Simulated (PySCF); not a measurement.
## CH10N2SSi2: excited-state calculation

CH10N2SSi2, computed with TDDFT PBE0/6-31G*, vertical, gas phase, core orbitals frozen in the response (PySCF 2.14.0).

The geometry comes from this level: GFN2-xTB. It belongs to a series of runs on one base structure; here: PBE0/6-31G*; 1 states; aux def2-qzvpp-jkfit.

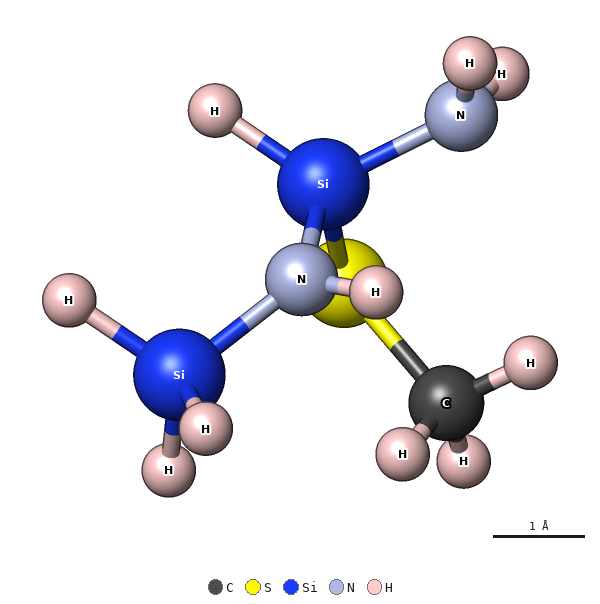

*The structure as given in the input (ball-and-stick view, seen at a tilt).*

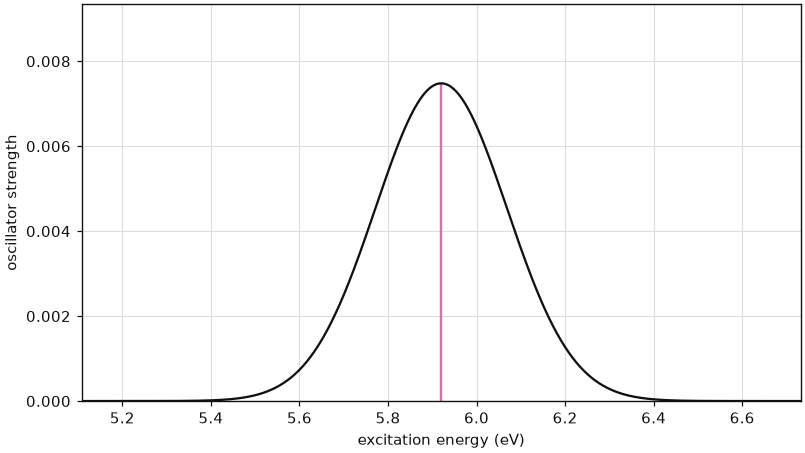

*Computed excitations as sticks (degenerate states added up, dark ones marked on the axis), with a Gaussian envelope of 0.35 eV full width at half maximum, scaled to the tallest.*

Of the 1 states the lowest lies at 5.92 eV (f = 0.007); the strongest line is at 5.92 eV, or 209 nm (f = 0.007).

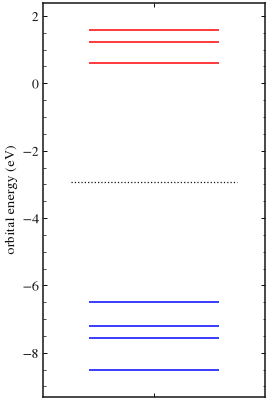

*Orbital energies near the frontier; the dotted line parts filled from empty levels, and levels within 0.02 eV of each other stand side by side.*

Highest filled −6.49 eV, lowest empty 0.61 eV, 7.10 eV apart.

The input and output of the run follow.

### Input
```
{"job": {"kind": "uv", "xc": "PBE0", "basis": "6-31G*", "nstates": 1, "ntriplets": 0, "tda": false, "scf": {"aux": "def2-qzvpp-jkfit"}}, "charge": 0, "multiplicity": 1}
C      2.105249    -0.891853    -0.061418
S      1.484096     0.096198    -1.459115
Si    -0.163665     1.086087    -0.491016
N      0.534442     2.208066     0.615783
N     -1.084979     0.011585     0.496355
Si    -2.036259    -1.345320    -0.008479
H      2.416320    -0.230276     0.740571
H      1.320593    -1.560609     0.279367
H      2.952112    -1.462968    -0.426502
H     -0.990967     1.568279    -1.586435
H      1.308562     2.762088     0.285164
H     -0.083315     2.779957     1.168916
H     -0.892975     0.081561     1.481899
H     -3.020924    -0.861027    -0.973412
H     -1.211133    -2.387850    -0.628903
H     -2.644754    -1.844976     1.224685
```

The first line tells a small driver script what to run in PySCF; the rest is the geometry in Å.

Launched with:
```bash
OMP_NUM_THREADS=1 python <driver script> task.json out
```

### Output
```
final grid: 122512 points
cycle   1  E = -1130.1950888793  dE =  3.918e-01  |g| = 5.683e-01  |ddm| = 3.568e+00
cycle   2  E = -1130.1495323652  dE =  4.556e-02  |g| = 7.249e-01  |ddm| = 1.189e+00
cycle   3  E = -1130.2685072702  dE = -1.190e-01  |g| = 7.318e-02  |ddm| = 7.059e-01
cycle   4  E = -1130.2698646119  dE = -1.357e-03  |g| = 2.490e-02  |ddm| = 1.240e-01
cycle   5  E = -1130.2700384824  dE = -1.739e-04  |g| = 7.183e-03  |ddm| = 3.881e-02
cycle   6  E = -1130.2700500975  dE = -1.162e-05  |g| = 2.191e-03  |ddm| = 8.972e-03
cycle   7  E = -1130.2700512579  dE = -1.160e-06  |g| = 4.075e-04  |ddm| = 2.669e-03
cycle   8  E = -1130.2700513035  dE = -4.564e-08  |g| = 7.312e-05  |ddm| = 5.865e-04
cycle   9  E = -1130.2700513051  dE = -1.621e-09  |g| = 2.200e-05  |ddm| = 1.329e-04
cycle  10  E = -1130.2700513053  dE = -1.392e-10  |g| = 3.352e-06  |ddm| = 3.056e-05
converged SCF energy = -1130.2700513053

Static polarisability (au): isotropic 79.656, principal 71.758 79.431 87.780

Singlet excitations
state   eV       nm        f      main configurations
  1   5.9202    209.4   0.00748   H->L 0.79, H->L+2 0.10, H->L+1 0.08
```

### Key numbers

- outcome: converged
- total energy: −1130.270051 hartree
- HOMO: −6.49 eV
- LUMO: 0.61 eV
- dipole moment: 2.88 D
- mean polarisability: 79.66 a.u.
- lowest excitation: 5.92 eV
- hardware: 1 CPU thread, shared host
- wall time: 5.3 s
- peak memory: 0.59 GiB

### Notes

Settings chosen away from the usual ones: PBE0/6-31G*; 1 states; aux def2-qzvpp-jkfit.

Hardware: one thread of AMD EPYC 9R45. The machine was shared with other jobs.
